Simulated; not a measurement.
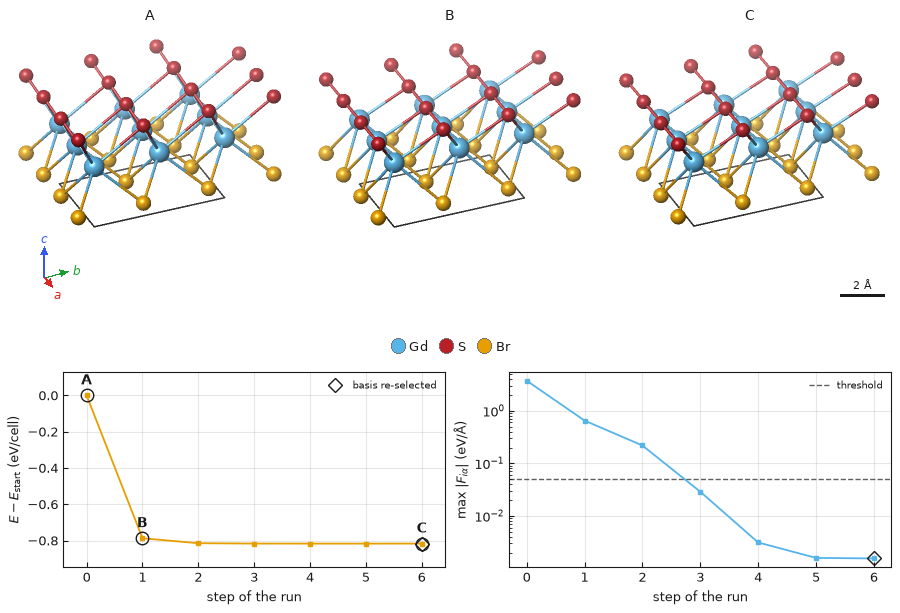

Frames of a relaxation of a slab of composition GdSBr (coarse preliminary run), marked on the history of the run. Style: ball-and-stick. Shown: the 2 × 2 repeat of the cell, outlined in the plane, without the vacuum, slightly off an axis.

The calculation used an electronic-structure code, DFT PBE+U+D3(BJ), scalar-relativistic, plane waves, PAW.

Input
```yaml
crystal:
  lattice:
    - [3.97161072, 0.0, 0.0]
    - [-1.98580536, 3.4395157775, 0.0]
    - [0.0, 0.0, 32.0]
  atoms:
    - { symbol: Gd, position: [0.0, 0.0, 0.5], spin: 7.76 }
    - { symbol: S, position: [0.3333333333, 0.6666666667, 0.5570829491], spin: -0.15 }
    - { symbol: Br, position: [0.3333333333, 0.6666666667, 0.4429170509] }
  periodic: [true, true, false]
basis:
  ecutwfc: 420
kpoints:
  mp_grid: { grid: [6, 6, 1] }
hamiltonian:
  xc: pbe
  dispersion: d3bj
  hubbard: { sites: [{ species: Gd, l: f, u_eff: 6.0 }] }
scf:
  occupations: { method: gaussian, width: 0.1 }
  lower_state_search: "off"
output:
  forces: true
  stress: true
  eigenvalues: true
  populations: true
magnetization:
  spin_polarized: true
relax:
  adjacent_minimum: "off"
  f_tol: 0.05
  max_steps: 80
  cell: { stress_2d_tol: 0.02 }
checkpoint:
  read: start.run
  write: ck
  compress: false
  write_wavefunctions: false
  write_every: 100000
```

Command:
```bash
dft run input.yaml --threads 4 --pin off --max-ram 10240MiB --backend cpu --events-out ev --progress --plain --runs-dir out
```

**Describe the path.**

S2 moves most relative to the cell and the layer's centre: 0.23 Å along the normal (−c). By element the largest moves are S 0.23 Å, Gd 0.21 Å, Br 0.02 Å. In the plane the drawn cell goes a 7.943 → 7.875 Å (−0.9 %), b 7.943 → 7.875 Å (−0.9 %). Some distances before and after: Gd1–S2 2.932 → 2.663 Å, Gd1–Br3 2.932 → 3.041 Å. Bond angles that change, for instance: Gd1–S2–Gd1 85.3° → 95.4°, S2–Gd1–S2 85.3° → 95.4°, Gd1–Br3–Gd1 85.3° → 80.7°. Over 5 accepted moves (6 points after the start) the energy falls by 0.816 eV per cell of the calculation. The largest force component goes from 3.7 to 0.0016 eV/Å. At 1 point the geometry stayed and the basis and grid were re-selected for the new cell (energy shift of 0.1 meV per cell of the calculation at most each time). Cost: 39 s on 4 threads of Arm Neoverse V1, with other jobs on the host, peak memory 0.86 GiB. From step 0 to 1: Gd1 moves most (0.20 Å), energy −0.787 eV per cell of the calculation. From step 1 to 6: S2 moves most (0.05 Å), energy −29.4 meV per cell of the calculation.

```
step  E − E(0), meV/atom  largest force component, eV/Å                      note
   0                0.00                         3.7460                          
   1             -262.32                         0.6515                          
   2             -271.43                         0.2188                          
   3             -272.09                         0.0289                          
   4             -272.17                         0.0031                          
   5             -272.18                         0.0016                          
   6             -272.13                         0.0016  same geometry, new basis
```
